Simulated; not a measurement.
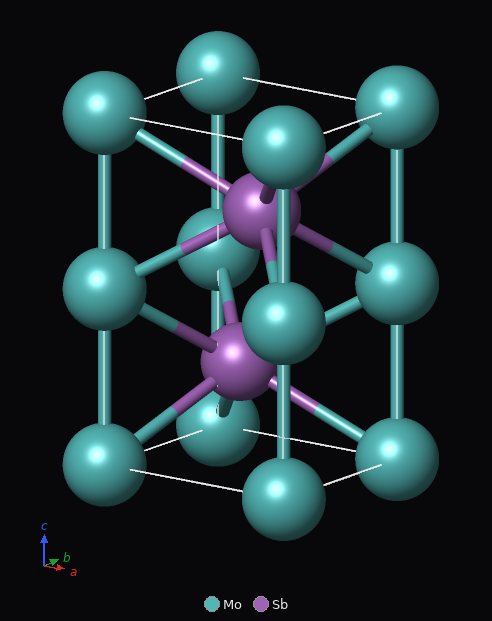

View slightly off an axis, drawn as a ball-and-stick model. The edges of the conventional unit cell are marked.

SbMo, nickel arsenide (NiAs) type, space group P6_3/mmc (No. 194), a = 4.358 Å, b = 4.358 Å, c = 5.253 Å, α = 90.00°, β = 90.00°, γ = 120.00°. Starting structure: a structure type filled with these elements by a generator (whether the compound takes this form wasn't checked). Earlier steps of the study, as a rule a relaxation of our own, may have changed the cell and positions, so they can lie some per cent off the listed ones. It was run through an electronic-structure code as a DFT input.

This one geometry was computed with an electronic-structure code (DFT, plane waves, PAW) at four levels of theory: LDA, PBEsol, PBE with spin-orbit coupling and r2SCAN.

Q: Which level gives the highest pressure at this volume, and what does that say about its equilibrium volume?

A: Highest: PBE with spin-orbit coupling (0.0 GPa), which points to the largest equilibrium volume. Lowest, with the smallest volume: LDA (-7.4 GPa). Levels within 0.5 GPa of each other can't be told apart.

Q: How does the band gap change with the level of theory?

A: All levels give a metal.

Q: Collect the results in a table.

A:
| level | cutoff (eV) | k-mesh of the run's cell | gap (eV) | pressure (GPa) |
| --- | --- | --- | --- | --- |
| LDA | 420 | 10×10×6 | metal | -7.4 |
| PBEsol | 420 | 10×10×6 | metal | -4.8 |
| PBE with spin-orbit coupling | 420 | 10×10×6 | metal | 0.0 |
| r2SCAN | 500 | 10×10×6 | metal | -1.7 |

Gaps are taken on the k-mesh, the band path or extra points of each run.

Wall time of the runs with 4 atoms in the input: LDA single point, 5.1 s; PBEsol single point, 5.5 s; r2SCAN single point, 14 s; PBE single point with spin-orbit coupling, 54 s. They ran on 2 threads of Arm Neoverse V2. Launch command: `dft run input.yaml --threads 2 --pin off --max-ram 2662MiB --backend cpu --events-out ev --progress --plain --runs-dir out`. This isn't a like-for-like benchmark. The hosts were shared, and the program was a development build.
